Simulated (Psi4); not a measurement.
# GeH3 (SMILES [GeH3]) at UHF/3-21G

Aim: the vertical doublet–quartet gap of GeH3 at UHF/3-21G, from 2 runs. 

The calculation is run with Psi4 1.11.

### Step 1. The system as given

The species is GeH3 (4 atoms), meant as a doublet with charge 0. As SMILES, `[GeH3]`. Geometry: relaxed at PBE0-D4/def2-TZVP.

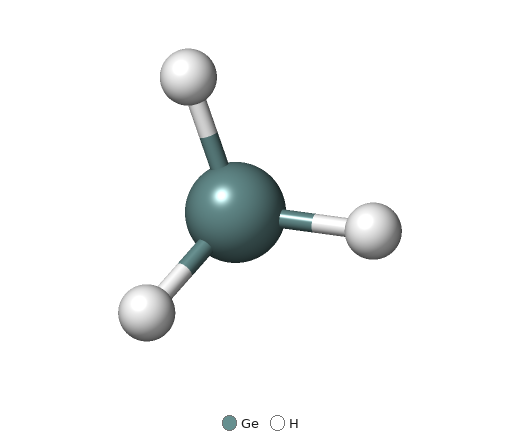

Viewed from a chosen angle; germanium teal, hydrogen white.

### Step 2. The energy at UHF/3-21G

run.py

```python
import psi4

psi4.set_memory(2200000000)
psi4.set_num_threads(1)
psi4.set_output_file('output.dat', False)

geom = psi4.geometry("""
0 2
Ge     0.214600    -0.125900    -0.249400
H      1.055000     0.109600     1.018300
H     -0.882800    -1.175900    -0.000100
H     -0.386800     1.192200    -0.768800
units angstrom
symmetry c1
no_reorient
no_com
""")

psi4.set_options({
    'basis': '3-21G',
    'reference': 'uhf',
    'puream': True,
    'e_convergence': 1e-09,
    'd_convergence': 1e-08,
    'scf_type': 'pk',
    'maxiter': 100,
})

energy_value = psi4.energy("scf")
print(f'total energy {energy_value:.8f} hartree = {energy_value * 27.211386:.5f} eV')
for k, v in sorted(psi4.core.scalar_variables().items()):
    print(f'{k:45s} {v:18.10f}')
```

Started as:

```console
$ python run.py
```

output.dat:

```text
Psi4 1.11 release

   => Loading Basis Set <=

    Name: 3-21G
    Role: ORBITAL
    Keyword: BASIS

         ---------------------------------------------------------
                                   SCF
                              UHF Reference
                        1 Threads,   2098 MiB Core
         ---------------------------------------------------------

  ==> Geometry <==

    Molecular point group: c1
    Full point group: C1

    Geometry (in Angstrom), charge = 0, multiplicity = 2:

       Center              X                  Y                   Z               Mass
    ------------   -----------------  -----------------  -----------------  -----------------
         GE           0.214600000000    -0.125900000000    -0.249400000000    73.921177761000
         H            1.055000000000     0.109600000000     1.018300000000     1.007825032230
         H           -0.882800000000    -1.175900000000    -0.000100000000     1.007825032230
         H           -0.386800000000     1.192200000000    -0.768800000000     1.007825032230

  Running in c1 symmetry.

  Rotational constants: A =      2.59543  B =      1.35260  C =      1.35258 [cm^-1]
  Rotational constants: A =  77809.04514  B =  40549.99920  C =  40549.46673 [MHz]
  Nuclear repulsion =   33.632092845179443

  Charge       = 0
  Multiplicity = 2
  Electrons    = 35
  Nalpha       = 18
  Nbeta        = 17

  ==> Algorithm <==

  SCF Algorithm Type is PK.
  DIIS enabled.
  MOM disabled.
  Fractional occupation disabled.
  Guess Type is SAD.
  Energy threshold   = 1.00e-09
  Density threshold  = 1.00e-08
  Integral threshold = 1.00e-12

  ==> Primary Basis <==

  Basis Set: 3-21G
    Blend: 3-21G
    Number of shells: 16
    Number of basis functions: 28
    Number of Cartesian functions: 29
    Spherical Harmonics?: true
    Max angular momentum: 2

  ==> Integral Setup <==

  Using in-core PK algorithm.
   Calculation information:
      Number of atoms:                   4
      Number of AO shells:              16
      Number of primitives:             33
      Number of atomic orbitals:        29
      Number of basis functions:        28

      Integral cutoff                 1.00e-12
      Number of threads:                 1

  Performing in-core PK
  Using 165242 doubles for integral storage.
  We computed 9316 shell quartets total.
  Whereas there are 9316 unique shell quartets.

  ==> DiskJK: Disk-Based J/K Matrices <==

    J tasked:                  Yes
    K tasked:                  Yes
    wK tasked:                  No
    Memory [MiB]:             1573
    Schwarz Cutoff:          1E-12

  Minimum eigenvalue in the overlap matrix is 5.1834190727E-02.
  Reciprocal condition number of the overlap matrix is 1.6142380140E-02.
    Using symmetric orthogonalization.

  ==> Pre-Iterations <==

  SCF Guess: Superposition of Atomic Densities via on-the-fly atomic UHF (no occupation information).

   -------------------------
    Irrep   Nso     Nmo
   -------------------------
     A         28      28
   -------------------------
    Total      28      28
   -------------------------

  ==> Iterations <==

                        Total Energy        Delta E     RMS |[F,P]|

   @UHF iter SAD: -2062.67910507757506   -2.06268e+03   0.00000e+00
   @UHF iter   1: -2066.60906257326496   -3.92996e+00   2.66411e-02 ADIIS/DIIS
   @UHF iter   2: -2067.01104690955162   -4.01984e-01   3.02283e-03 ADIIS/DIIS
   @UHF iter   3: -2067.01578755202127   -4.74064e-03   4.40041e-04 ADIIS/DIIS
   @UHF iter   4: -2067.01607945600972   -2.91904e-04   1.19426e-04 ADIIS/DIIS
   @UHF iter   5: -2067.01610718864231   -2.77326e-05   3.83949e-05 DIIS
   @UHF iter   6: -2067.01611031609991   -3.12746e-06   1.64168e-05 DIIS
   @UHF iter   7: -2067.01611102052266   -7.04423e-07   5.55858e-06 DIIS
   @UHF iter   8: -2067.01611110587191   -8.53493e-08   1.12833e-06 DIIS
   @UHF iter   9: -2067.01611110861950   -2.74758e-09   1.48128e-07 DIIS
   @UHF iter  10: -2067.01611110865770   -3.81988e-11   2.76253e-08 DIIS
   @UHF iter  11: -2067.01611110865770    0.00000e+00   3.47923e-09 DIIS
  Energy and wave function converged.

  ==> Post-Iterations <==

   @Spin Contamination Metric:   3.736480257E-03
   @S^2 Expected:                7.500000000E-01
   @S^2 Observed:                7.537364803E-01
   @S   Expected:                5.000000000E-01
   @S   Observed:                5.000000000E-01

    Orbital Energies [Eh]
    ---------------------

    Alpha Occupied:

       1A   -402.677693     2A    -51.906264     3A    -45.919225
       4A    -45.916681     5A    -45.916681     6A     -7.138912
       7A     -5.095733     8A     -5.090718     9A     -5.090718
      10A     -1.539484    11A     -1.539248    12A     -1.539248
      13A     -1.537094    14A     -1.537093    15A     -0.733596
      16A     -0.475621    17A     -0.475617    18A     -0.321681

    Alpha Virtual:

      19A      0.175434    20A      0.175434    21A      0.229711
      22A      0.360978    23A      0.427741    24A      0.427742
      25A      0.428666    26A      1.302218    27A      1.345338
      28A      1.345343

    Beta Occupied:

       1A   -402.675311     2A    -51.904141     3A    -45.915487
       4A    -45.915487     5A    -45.913920     6A     -7.132428
       7A     -5.087905     8A     -5.087905     9A     -5.083063
      10A     -1.536103    11A     -1.536103    12A     -1.534015
      13A     -1.534015    14A     -1.534007    15A     -0.681513
      16A     -0.465744    17A     -0.465741

    Beta Virtual:

      18A      0.035008    19A      0.199438    20A      0.199439
      21A      0.247653    22A      0.382192    23A      0.444248
      24A      0.444249    25A      0.492216    26A      1.304548
      27A      1.348148    28A      1.348153

    Final Occupation by Irrep:
              A
    DOCC [    17 ]
    SOCC [     1 ]
    NA   [    18 ]
    NB   [    17 ]

  @UHF Final Energy: -2067.01611110865770

   => Energetics <=

    Nuclear Repulsion Energy =             33.6320928451794430
    One-Electron Energy =               -2952.8422146130351393
    Two-Electron Energy =                 852.1940106591980566
    Total Energy =                      -2067.0161111086572419

  UHF NO Occupations:
  HONO-2 :   16  A 1.9995331
  HONO-1 :   17  A 1.9990657
  HONO-0 :   18  A 1.0000000
  LUNO+0 :   19  A 0.0009343
  LUNO+1 :   20  A 0.0004669
  LUNO+2 :   21  A 0.0004668
  LUNO+3 :   22  A 0.0000003

Computation Completed

Properties will be evaluated at   0.000000,   0.000000,   0.000000 [a0]

Properties computed using the SCF density matrix

 Multipole Moments:

 ------------------------------------------------------------------------------------
     Multipole            Electronic (a.u.)      Nuclear  (a.u.)        Total (a.u.)
 ------------------------------------------------------------------------------------

 L = 1.  Multiply by 2.5417464519 to convert [e a0] to [Debye]
 Dipole X            :        -12.4953797           12.5715920            0.0762123
 Dipole Y            :          7.3307222           -7.3754121           -0.0446899
 Dipole Z            :         14.5216814          -14.6102286           -0.0885472
 Magnitude           :                                                    0.1250844

 ------------------------------------------------------------------------------------

	total time  =          1 seconds =       0.02 minutes
```

The script printed:

```text
total energy -2067.01611111 hartree = -56246.37327 eV
CURRENT ENERGY                                  -2067.0161111087
CURRENT REFERENCE ENERGY                        -2067.0161111087
DD SOLVATION ENERGY                                 0.0000000000
HF KINETIC ENERGY                                2068.4288783633
HF POTENTIAL ENERGY                             -4135.4449894719
HF TOTAL ENERGY                                 -2067.0161111087
HF VIRIAL RATIO                                     1.9993169853
NUCLEAR REPULSION ENERGY                           33.6320928452
ONE-ELECTRON ENERGY                             -2952.8422146130
PCM POLARIZATION ENERGY                             0.0000000000
PE ENERGY                                           0.0000000000
SCF ITERATION ENERGY                            -2067.0161111087
SCF ITERATIONS                                     11.0000000000
SCF TOTAL ENERGY                                -2067.0161111087
TWO-ELECTRON ENERGY                               852.1940106592
```

Wall time 1.2 s (1 thread of Intel Xeon 6975P-C (Granite Rapids), shared host); peak memory 0.19 GiB.

### Step 3. The quartet: energy and forces at UHF/3-21G

job.json

```json
{
 "schema_name": "qcschema_input",
 "schema_version": 1,
 "molecule": {
  "schema_name": "qcschema_molecule",
  "schema_version": 2,
  "symbols": ["Ge", "H", "H", "H"],
  "geometry": [0.40553523, -0.23791652, -0.4712977, 1.99366106, 0.20711398, 1.92430811, -1.66825022, -2.22212895, -0.00018897, -0.73094607, 2.25293149, -1.45282144],
  "molecular_charge": 0,
  "molecular_multiplicity": 4,
  "fix_symmetry": "c1"
 },
 "driver": "gradient",
 "model": {
  "method": "hf",
  "basis": "3-21G"
 },
 "keywords": {
  "reference": "uhf",
  "puream": true,
  "e_convergence": 1e-09,
  "d_convergence": 1e-08,
  "scf_type": "pk",
  "maxiter": 100
 }
}
```

Started as:

```console
$ psi4 --qcschema job.json -n 1 --memory 2200MB
```

stdout:

```text
Psi4 1.11 release

gradient() will perform analytic gradient computation.

   => Loading Basis Set <=

    Name: 3-21G
    Role: ORBITAL
    Keyword: BASIS

         ---------------------------------------------------------
                                   SCF
                              UHF Reference
                        1 Threads,   2098 MiB Core
         ---------------------------------------------------------

  ==> Geometry <==

    Molecular point group: c1
    Full point group: C1

    Geometry (in Bohr), charge = 0, multiplicity = 4:

       Center              X                  Y                   Z               Mass
    ------------   -----------------  -----------------  -----------------  -----------------
         GE           0.021246885446    -0.012464971406    -0.024692326344    73.921177761000
         H            1.609372715446     0.432565528594     2.370913483656     1.007825032230
         H           -2.052538564554    -1.996677401406     0.446416403656     1.007825032230
         H           -1.115234414554     2.478383038594    -1.006216066344     1.007825032230

  Running in c1 symmetry.

  Rotational constants: A =      4.33544  B =      4.33525  C =      2.59543 [cm^-1]
  Rotational constants: A = 129973.11954  B = 129967.64922  C =  77809.04523 [MHz]
  Nuclear repulsion =   33.632092844370980

  Charge       = 0
  Multiplicity = 4
  Electrons    = 35
  Nalpha       = 19
  Nbeta        = 16

  ==> Algorithm <==

  SCF Algorithm Type is PK.
  DIIS enabled.
  MOM disabled.
  Fractional occupation disabled.
  Guess Type is SAD.
  Energy threshold   = 1.00e-09
  Density threshold  = 1.00e-08
  Integral threshold = 1.00e-12

  ==> Primary Basis <==

  Basis Set: 3-21G
    Blend: 3-21G
    Number of shells: 16
    Number of basis functions: 28
    Number of Cartesian functions: 29
    Spherical Harmonics?: true
    Max angular momentum: 2

  ==> Integral Setup <==

  Using in-core PK algorithm.
   Calculation information:
      Number of atoms:                   4
      Number of AO shells:              16
      Number of primitives:             33
      Number of atomic orbitals:        29
      Number of basis functions:        28

      Integral cutoff                 1.00e-12
      Number of threads:                 1

  Performing in-core PK
  Using 165242 doubles for integral storage.
  We computed 9316 shell quartets total.
  Whereas there are 9316 unique shell quartets.

  ==> DiskJK: Disk-Based J/K Matrices <==

    J tasked:                  Yes
    K tasked:                  Yes
    wK tasked:                  No
    Memory [MiB]:             1573
    Schwarz Cutoff:          1E-12

  Minimum eigenvalue in the overlap matrix is 5.1834190500E-02.
  Reciprocal condition number of the overlap matrix is 1.6142380062E-02.
    Using symmetric orthogonalization.

  ==> Pre-Iterations <==

  SCF Guess: Superposition of Atomic Densities via on-the-fly atomic UHF (no occupation information).

   -------------------------
    Irrep   Nso     Nmo
   -------------------------
     A         28      28
   -------------------------
    Total      28      28
   -------------------------

  ==> Iterations <==

                        Total Energy        Delta E     RMS |[F,P]|

   @UHF iter SAD: -2062.67910507749184   -2.06268e+03   0.00000e+00
   @UHF iter   1: -2066.32002466937683   -3.64092e+00   2.38811e-02 DIIS/ADIIS
   @UHF iter   2: -2066.65118186033487   -3.31157e-01   3.25228e-03 DIIS/ADIIS
   @UHF iter   3: -2066.66675812980884   -1.55763e-02   1.72225e-03 DIIS/ADIIS
   @UHF iter   4: -2066.67836582295649   -1.16077e-02   1.13907e-03 DIIS/ADIIS
   @UHF iter   5: -2066.68633752929509   -7.97171e-03   9.93788e-04 DIIS/ADIIS
   @UHF iter   6: -2066.69460955246177   -8.27202e-03   8.19040e-04 DIIS/ADIIS
   @UHF iter   7: -2066.70199820554535   -7.38865e-03   3.96840e-04 DIIS/ADIIS
   @UHF iter   8: -2066.70304127367308   -1.04307e-03   2.55384e-04 DIIS/ADIIS
   @UHF iter   9: -2066.70355995388445   -5.18680e-04   1.63200e-04 DIIS/ADIIS
   @UHF iter  10: -2066.70365363220753   -9.36783e-05   1.23074e-04 DIIS/ADIIS
   @UHF iter  11: -2066.70377195767378   -1.18325e-04   8.93356e-05 DIIS
   @UHF iter  12: -2066.70380634894627   -3.43913e-05   4.25845e-05 DIIS
   @UHF iter  13: -2066.70381430643556   -7.95749e-06   1.95789e-05 DIIS
   @UHF iter  14: -2066.70381615077986   -1.84434e-06   1.00759e-05 DIIS
   @UHF iter  15: -2066.70381699655172   -8.45772e-07   4.55955e-06 DIIS
   @UHF iter  16: -2066.70381717239161   -1.75840e-07   2.45975e-06 DIIS
   @UHF iter  17: -2066.70381721474268   -4.23511e-08   1.32668e-06 DIIS
   @UHF iter  18: -2066.70381723235460   -1.76119e-08   5.36047e-07 DIIS
   @UHF iter  19: -2066.70381723484388   -2.48929e-09   1.22810e-07 DIIS
   @UHF iter  20: -2066.70381723490527   -6.13909e-11   2.03573e-08 DIIS
   @UHF iter  21: -2066.70381723490709   -1.81899e-12   6.18167e-09 DIIS
  Energy and wave function converged.

  ==> Post-Iterations <==

   @Spin Contamination Metric:   3.197127094E-03
   @S^2 Expected:                3.750000000E+00
   @S^2 Observed:                3.753197127E+00
   @S   Expected:                1.500000000E+00
   @S   Observed:                1.500000000E+00

    Orbital Energies [Eh]
    ---------------------

    Alpha Occupied:

       1A   -402.681060     2A    -51.911467     3A    -45.924389
       4A    -45.922567     5A    -45.920161     6A     -7.150881
       7A     -5.109427     8A     -5.102933     9A     -5.098289
      10A     -1.558155    11A     -1.550853    12A     -1.549760
      13A     -1.544193    14A     -1.543823    15A     -0.823570
      16A     -0.618098    17A     -0.498719    18A     -0.352986
      19A     -0.131242

    Alpha Virtual:

      20A      0.148890    21A      0.184398    22A      0.327929
      23A      0.388997    24A      0.408858    25A      0.413878
      26A      1.147163    27A      1.296590    28A      1.321047

    Beta Occupied:

       1A   -402.676414     2A    -51.906892     3A    -45.917872
       4A    -45.916678     5A    -45.916129     6A     -7.137464
       7A     -5.092952     8A     -5.092486     9A     -5.086537
      10A     -1.543568    11A     -1.543413    12A     -1.541279
      13A     -1.537265    14A     -1.536831    15A     -0.630818
      16A     -0.453438

    Beta Virtual:

      17A     -0.097143    18A      0.050232    19A      0.204717
      20A      0.229113    21A      0.284523    22A      0.382298
      23A      0.442358    24A      0.465223    25A      0.498312
      26A      1.305148    27A      1.341951    28A      1.364348

    Final Occupation by Irrep:
              A
    DOCC [    16 ]
    SOCC [     3 ]
    NA   [    19 ]
    NB   [    16 ]

  @UHF Final Energy: -2066.70381723490709

   => Energetics <=

    Nuclear Repulsion Energy =             33.6320928443709803
    One-Electron Energy =               -2952.1492087765709584
    Two-Electron Energy =                 851.8132986972927938
    Total Energy =                      -2066.7038172349070919

  UHF NO Occupations:
  HONO-2 :   17  A 1.0000000
  HONO-1 :   18  A 1.0000000
  HONO-0 :   19  A 1.0000000
  LUNO+0 :   20  A 0.0012957
  LUNO+1 :   21  A 0.0002886
  LUNO+2 :   22  A 0.0000087
  LUNO+3 :   23  A 0.0000050

Computation Completed

Properties will be evaluated at   0.000000,   0.000000,   0.000000 [a0]

Properties computed using the SCF density matrix

 Multipole Moments:

 ------------------------------------------------------------------------------------
     Multipole            Electronic (a.u.)      Nuclear  (a.u.)        Total (a.u.)
 ------------------------------------------------------------------------------------

 L = 1.  Multiply by 2.5417464519 to convert [e a0] to [Debye]
 Dipole X            :          0.4055908           -0.8784999           -0.4729091
 Dipole Y            :         -0.9854322            0.5153921           -0.4700401
 Dipole Z            :         -0.9241224            1.0209594            0.0968370
 Magnitude           :                                                    0.6737641

 ------------------------------------------------------------------------------------

	total time  =          0 seconds =       0.00 minutes

         ------------------------------------------------------------
                                   SCF GRAD
         ------------------------------------------------------------

  ==> Geometry <==

    Molecular point group: c1
    Full point group: C1

    Geometry (in Bohr), charge = 0, multiplicity = 4:

       Center              X                  Y                   Z               Mass
    ------------   -----------------  -----------------  -----------------  -----------------
         GE           0.021246885446    -0.012464971406    -0.024692326344    73.921177761000
         H            1.609372715446     0.432565528594     2.370913483656     1.007825032230
         H           -2.052538564554    -1.996677401406     0.446416403656     1.007825032230
         H           -1.115234414554     2.478383038594    -1.006216066344     1.007825032230

  Nuclear repulsion =   33.632092844370980

  ==> Basis Set <==

  Basis Set: 3-21G
    Blend: 3-21G
    Number of shells: 16
    Number of basis functions: 28
    Number of Cartesian functions: 29
    Spherical Harmonics?: true
    Max angular momentum: 2

  ==> DirectJKGrad: Integral-Direct SCF Gradients <==

    Gradient:                    1
    J tasked:                  Yes
    K tasked:                  Yes
    wK tasked:                  No
    Integrals threads:           1
    Schwarz Cutoff:          1E-12

  -Total Gradient:
     Atom            X                  Y                   Z
    ------   -----------------  -----------------  -----------------
       1       -0.149066957071    -0.146765640625     0.031366891181
       2        0.000706946326     0.008693897267    -0.001713563097
       3        0.142531402474     0.133223389386    -0.034291294914
       4        0.005828608271     0.004848353971     0.004637966829

	total time  =          0 seconds =       0.00 minutes

    Psi4 run time: 0:00:00.56
```

The result, in JSON:

```text
{
 "driver": "gradient",
 "model": {
  "method": "hf",
  "basis": "3-21G"
 },
 "success": true,
 "return_result": [-0.14906695707051704, -0.14676564062461311, 0.03136689118128889, 0.0007069463261801662, 0.008693897267438362, -0.001713563096634202, 0.1425314024741693, 0.13322338938565179, -0.034291294913648004, 0.005828608270888991, 0.004848353971197622, 0.004637966828685593],
 "properties": {
  "calcinfo_nbasis": 28,
  "calcinfo_nmo": 28,
  "calcinfo_nalpha": 19,
  "calcinfo_nbeta": 16,
  "calcinfo_natom": 4,
  "nuclear_repulsion_energy": 33.63209284437098,
  "return_energy": -2066.703817234907,
  "return_gradient": [-0.14906695707051704, -0.14676564062461311, 0.03136689118128889, 0.0007069463261801662, 0.008693897267438362, -0.001713563096634202, 0.1425314024741693, 0.13322338938565179, -0.034291294913648004, 0.005828608270888991, 0.004848353971197622, 0.004637966828685593],
  "scf_one_electron_energy": -2952.149208776571,
  "scf_two_electron_energy": 851.8132986972928,
  "scf_dipole_moment": [-0.4729090999270265, -0.470040096263056, 0.09683701913869802],
  "scf_total_energy": -2066.703817234907,
  "scf_total_gradient": [-0.14906695707051704, -0.14676564062461311, 0.03136689118128889, 0.0007069463261801662, 0.008693897267438362, -0.001713563096634202, 0.1425314024741693, 0.13322338938565179, -0.034291294913648004, 0.005828608270888991, 0.004848353971197622, 0.004637966828685593],
  "scf_iterations": 21
 }
}
```

Run time: 1.3 s. Hardware: 1 thread of Intel Xeon 6975P-C (Granite Rapids), shared host; peak memory 0.19 GiB.

### Step 4. What came out

At UHF/3-21G:

| quantity | value |
| --- | --- |
| doublet: total energy | -2067.01611 Eh |
| doublet: dipole moment | 0.32 D |
| doublet: HOMO energy (highest over α and β) | -8.75 eV |
| doublet: LUMO energy (lowest over α and β) | 0.95 eV |
| doublet: ⟨S²⟩ | 0.754 |
| quartet: total energy | -2066.70382 Eh |
| quartet: dipole moment | 1.71 D |
| quartet: HOMO energy (highest over α and β) | -3.57 eV |
| quartet: LUMO energy (lowest over α and β) | -2.64 eV |
| quartet: ⟨S²⟩ | 3.753 |
| quartet: largest force on an atom | 10.877 eV/Å |
| vertical energy of the quartet above the doublet | 8.498 eV |

In words: At this shape the quartet lies 8.50 eV (820 kJ/mol) above the doublet.
